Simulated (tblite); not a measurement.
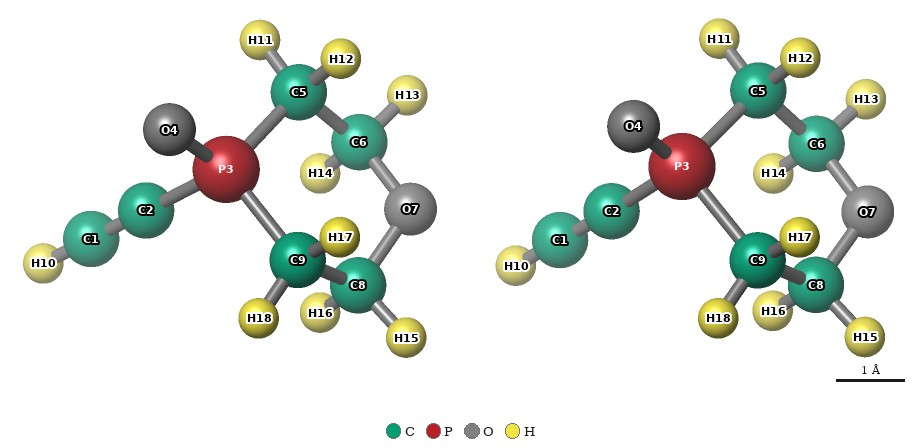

Two geometries of C6H9O2P, drawn at one scale. One is the start of a relaxation, the other its converged end. Style: ball-and-stick. Shown at a tilt.

Method: tblite 0.8.0, GFN2-xTB geometry optimisation, gas phase. 

**Which geometry has the lower energy?**

The right one is the relaxed one. After 56 geometry steps the energy has fallen by 0.284 eV. H10 moves most after the best rigid fit: 0.20 Å. Largest moves by element: H 0.20 Å, C 0.14 Å, O 0.13 Å, P 0.11 Å. Near-neighbour distances that change, for instance: P3–C9 1.774 → 1.833 Å, P3–C5 1.779 → 1.834 Å, P3–O4 1.503 → 1.465 Å, O7–C8 1.432 → 1.407 Å. Bond angles that change, for instance: C2–P3–O4 104.4° → 114.8°, C2–P3–C5 108.0° → 103.7°, C9–C8–H16 112.5° → 109.4°. Cost: 0.41 s on 1 thread of Arm Neoverse V1 (shared host).
